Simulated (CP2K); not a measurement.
# Vinylacetylene: bond lengths and angles

Vinylacetylene (C₄H₄), its geometry optimised with PBE in CP2K. Hydrogen atoms carry no label.

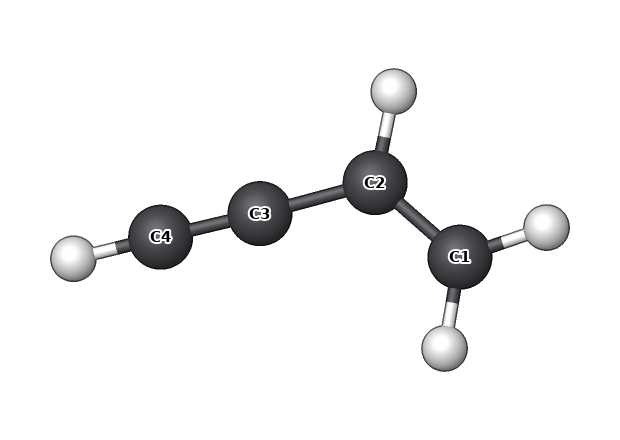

All atoms other than hydrogen lie in one plane, to within 0.01 Å. Among the bonds without hydrogen the shortest is a C–C bond with 1.216 Å, the longest a C–C bond with 1.420 Å.

```
 bond  length (Å)
C1–C2       1.346
C2–C3       1.420
C3–C4       1.216
```

```
   angle  degrees
C1–C2–C3    124.4
C2–C3–C4    178.3
```

Run time: 3 min on 2 threads of Arm Neoverse V1, shared host (CP2K, relaxation, PBE, C4H4, 8 atoms, basis TZV2P-MOLOPT).
